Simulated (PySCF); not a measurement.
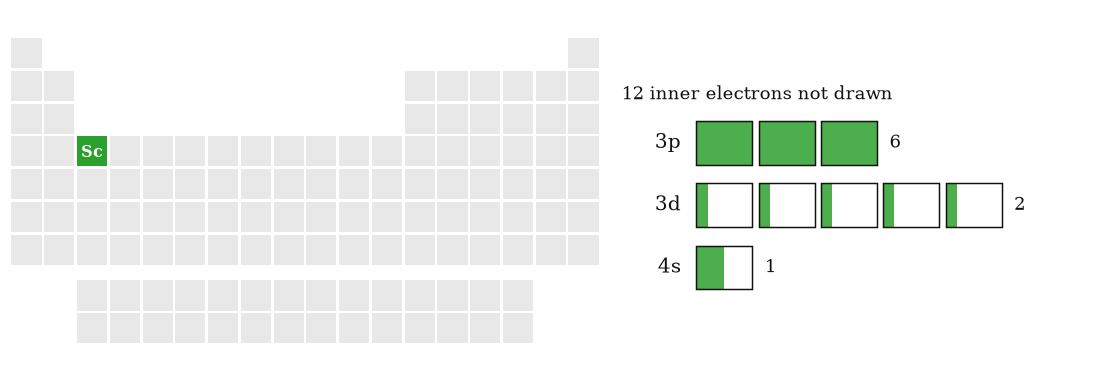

**Figure 1.** Left, the place of scandium in the periodic table; right, the outer shells of the nominal configuration: a box for each of the 2l + 1 orbitals, shaded by the share of the shell that is filled, with the electron count at the right.

## Atomic calculation for Sc

- system: Sc, configuration 1s2 2s2 2p6 3s2 3p6 3d2 4s1, multiplicity 2.
- method: unrestricted r2SCAN, aug-cc-pVDZ-DK, spin-free X2C-1e, Gaussian nucleus (PySCF)

### Input
```python
from pyscf import gto, scf, dft, mp, cc
import basis_set_exchange as bse
mol = gto.M(atom="Sc 0 0 0", charge=0, spin=1, symmetry="D2h",
            basis=gto.basis.parse(bse.get_basis("aug-cc-pVDZ-DK", elements=["Sc"], fmt="nwchem")),
            nucmod="G")
mf = dft.UKS(mol, xc="R2SCAN").sfx2c1e()
mf.irrep_nelec = {'Ag': (4, 4), 'B1g': (1, 0), 'B1u': (2, 2), 'B2u': (2, 2), 'B3u': (2, 2)}
mf.kernel()
```

The script is an equivalent of what the driver set up; the driver started from orbitals of its own, so the log can be shorter than this script's would be, and it computed the properties (radii, ⟨L²⟩, response) afterwards. It held the occupations shell by shell, which the script's counts by irreducible representation don't always enforce.

### The program's output (extracts)
```
damping factor = 0
level_shift factor = 0
DIIS = <class 'pyscf.scf.diis.CDIIS'>
diis_start_cycle = 1
diis_space = 10
diis_damp = 0
SCF conv_tol = 1e-09
SCF conv_tol_grad = None
number electrons alpha = 11  beta = 10
XC functionals = R2SCAN
    J. W. Furness, A. D. Kaplan, J. Ning, J. P. Perdew, and J. Sun.,  J. Phys. Chem. Lett. 11, 8208-8215 (2020)
    J. W. Furness, A. D. Kaplan, J. Ning, J. P. Perdew, and J. Sun.,  J. Phys. Chem. Lett. 11, 9248-9248 (2020)
    J. W. Furness, A. D. Kaplan, J. Ning, J. P. Perdew, and J. Sun.,  J. Phys. Chem. Lett. 11, 8208-8215 (2020)
    J. W. Furness, A. D. Kaplan, J. Ning, J. P. Perdew, and J. Sun.,  J. Phys. Chem. Lett. 11, 9248-9248 (2020)
cycle= 1 E= -764.094926695419  delta_E= -0.00373  |g|= 0.0201  |ddm|= 1.38
cycle= 2 E= -764.094903717647  delta_E= 2.3e-05  |g|= 0.0234  |ddm|= 0.434
cycle= 3 E= -764.095324517424  delta_E= -0.000421  |g|= 0.00243  |ddm|= 0.217
cycle= 4 E= -764.095338451676  delta_E= -1.39e-05  |g|= 0.000249  |ddm|= 0.0687
cycle= 5 E= -764.095338561215  delta_E= -1.1e-07  |g|= 7.12e-05  |ddm|= 0.00422
cycle= 6 E= -764.095338568977  delta_E= -7.76e-09  |g|= 1.16e-05  |ddm|= 0.000559
cycle= 7 E= -764.095338569593  delta_E= -6.16e-10  |g|= 2.86e-06  |ddm|= 0.000362
converged SCF energy = -764.095338569593  <S^2> = 1.7506851  2S+1 = 2.8289115
```

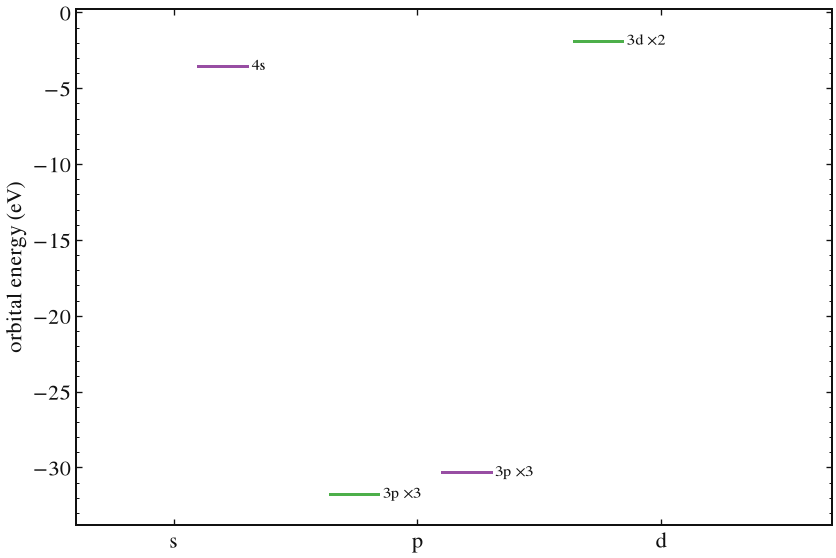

**Figure 2.** Orbital energies of the mean field, from the top down to −31.7 eV, by angular momentum, α spin at the left of each column and β at the right; ×n counts the orbitals under one label. Empty levels that the record names by l alone aren't drawn. The highest filled orbital is 3d α at −1.87 eV, the lowest empty one s α at −3.03 eV.

### Summary

| quantity | value |
| --- | --- |
| outcome | converged |
| total energy | −764.095339 hartree |
| ⟨S²⟩ | 1.751 |
| ⟨L²⟩ | 12.01 |
| SCF iterations | 7 |
| hardware | 1 CPU thread, shared host |
| CPU time | 2.9 s (integrals apart) |

### Notes

The driver held the occupations shell by shell, and empty s levels lie below the filled 3d. The script shown fixes the counts by irreducible representation only, so by itself it can fall to another configuration. This is not the ground configuration of the species. ⟨S²⟩ is 1.75 where a pure state of this multiplicity has 0.75, so the determinant is spin-contaminated.
